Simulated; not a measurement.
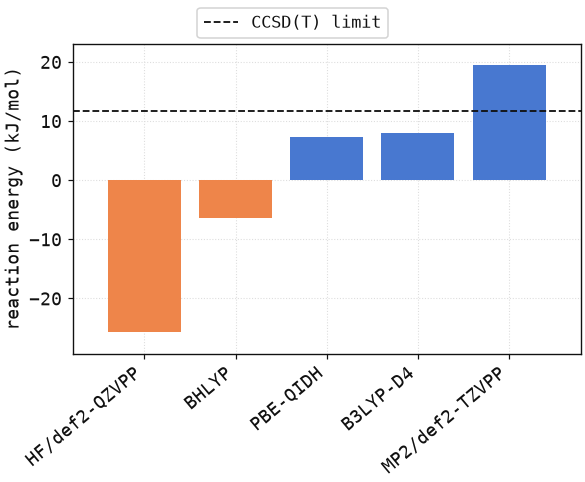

Electronic reaction energy of CH₇HfNO₃ (C[O][Hf]([NH2])([OH])[OH]) + C₂H₇BSe (CBC[SeH]) → CH₆HfO₃Se (C[O][Hf]([OH])([OH])[SeH]) + C₂H₈BN (CBCN) (SMILES in brackets) at several levels (functionals in def2-TZVPP unless a basis is named), isolated molecules at PBE0-D4 triple-zeta geometries, minima by their frequencies, no zero-point or thermal terms. The line is frozen-core CCSD(T) at the basis limit (MP2 extrapolated from triple and quadruple zeta, plus CCSD(T) less MP2 in a smaller set). PBE-QIDH holds a correlation term that converges slowly with the basis, so part of the distance to the limit is basis error. No dispersion term is added to BHLYP and PBE-QIDH. The distance of MP2/def2-TZVPP to the limit includes basis error. Core potentials past Kr.

What range do the values span, the line included?

Answer. From −25.7 kJ/mol (HF/def2-QZVPP) to 19.4 kJ/mol (MP2/def2-TZVPP).

Give the values.

Answer.
```csv
level,kJ/mol,less CCSD(T) limit
HF/def2-QZVPP,−25.7,−37.4
BHLYP,−6.4,−18.0
PBE-QIDH,7.2,−4.4
B3LYP-D4,8.0,−3.6
MP2/def2-TZVPP,19.4,7.8
CCSD(T) limit,11.6,0.0
```

Caveats: no scalar relativity up to krypton; outer-core shells are correlated without core-valence functions, which makes the correlated values less sure; spin-orbit coupling is left out, and with Hf it can shift these values; one conformer of each flexible molecule.
